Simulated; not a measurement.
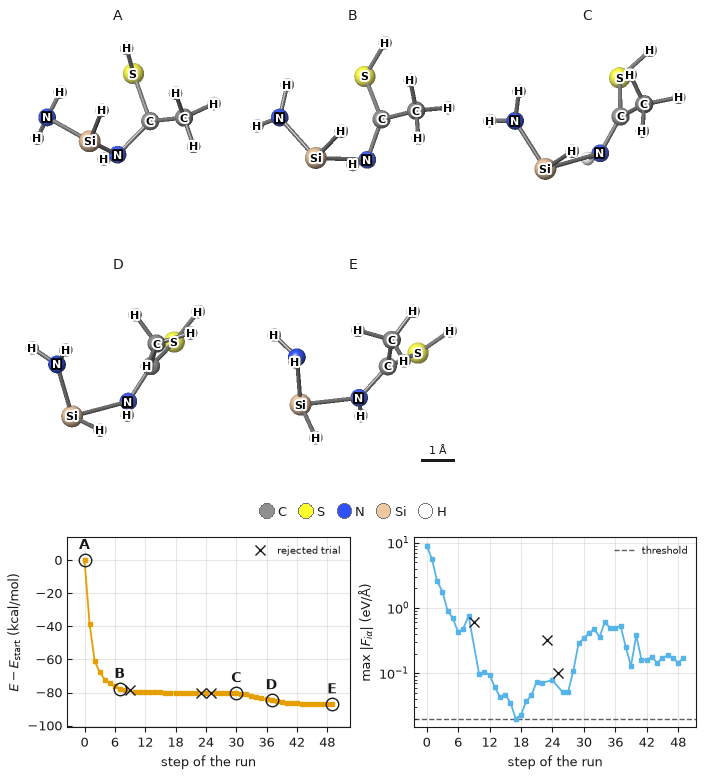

Frames of a relaxation of C₂H₈N₂SSi, marked on the history of the run. A ball-and-stick model, seen at a tilt.

The run was meant to prepare an end point of a later path (hydrogen shift) calculation, from a guessed geometry; whether the relaxed structure still is that end point isn't judged here.

The calculation used an electronic-structure code, RKS PBE-D4/6-31G*. Set-up: no spin polarisation; force threshold 0.02 eV/Å; at most 50 steps.

### What happens along the run?

The relaxation stopped without meeting its thresholds, so the last structure isn't shown to be converged. It used up its limit of 50 steps. The energy falls by 87.2 kcal/mol in 46 accepted moves (49 points after the start). The largest force component goes from 9 to 0.17 eV/Å. The line search rejected the trial steps at points 9, 23, 25 of the run, counted from 0. An H atom moves most after the best rigid fit: 3.21 Å. By element the largest moves are H 3.21 Å, S 2.00 Å, Si 1.25 Å, C 1.18 Å, N 1.13 Å. Near-neighbour distances that change, for instance: S–Si 3.304 → 4.511 Å, C–Si 2.388 → 3.017 Å, N–Si 1.546 → 1.974 Å, C–N 1.448 → 1.315 Å. Bond angles that change, for instance: N–Si–H 126.0° → 93.3°, C–N–Si 105.7° → 132.0°, Si–N–H 121.2° → 108.7°. Among other motions, groups turn about C–S by about 85°. From step 0 to 7: an H atom moves most (0.92 Å), energy −77.9 kcal/mol. From step 7 to 30: an H atom moves most (1.17 Å), energy −2.53 kcal/mol. From step 30 to 37: an H atom moves most (1.08 Å), energy −4.26 kcal/mol. From step 37 to 49: an H atom moves most (1.02 Å), energy −2.48 kcal/mol.

| step | E − E(0), kcal/mol | largest force component, eV/Å | note |
| --- | --- | --- | --- |
| 0 | 0.00 | 8.9990 |  |
| 1 | -38.47 | 5.6615 |  |
| 2 | -60.83 | 2.5858 |  |
| 3 | -67.72 | 1.7828 |  |
| 4 | -72.14 | 0.9066 |  |
| 5 | -74.22 | 0.6988 |  |
| 6 | -76.23 | 0.4251 |  |
| 7 | -77.89 | 0.4815 |  |
| 8 | -78.74 | 0.7599 |  |
| 9 | -78.21 | 0.6064 | rejected |
| 10 | -79.64 | 0.0980 |  |
| 12 | -79.93 | 0.0948 |  |
| 14 | -79.98 | 0.0436 |  |
| 16 | -80.00 | 0.0355 |  |
| 18 | -80.01 | 0.0231 |  |
| 20 | -80.02 | 0.0458 |  |
| 22 | -80.04 | 0.0715 |  |
| 24 | -80.07 | 0.0780 |  |
| 26 | -80.11 | 0.0508 |  |
| 28 | -80.22 | 0.1098 |  |
| 31 | -80.68 | 0.4153 |  |
| 33 | -81.83 | 0.3587 |  |
| 35 | -83.53 | 0.4931 |  |
| 37 | -84.69 | 0.5363 |  |
| 39 | -85.97 | 0.1286 |  |
| 41 | -86.39 | 0.1600 |  |
| 43 | -86.77 | 0.1781 |  |
| 45 | -86.94 | 0.1725 |  |
| 47 | -87.06 | 0.1690 |  |
| 49 | -87.17 | 0.1694 |  |

Run time: the PBE-D4/6-31G* relaxation behind this (14 atoms in its input) lasted 1.7 min of wall time on 2 threads of Intel Xeon 6975P-C (Granite Rapids), with a peak memory of 0.28 GiB. The command was `dft run input.yaml --threads 2 --pin off --max-ram 3072MiB --backend cpu --events-out ev --progress --plain --runs-dir out`. The host was shared, so the time is rough. The program was a development build.
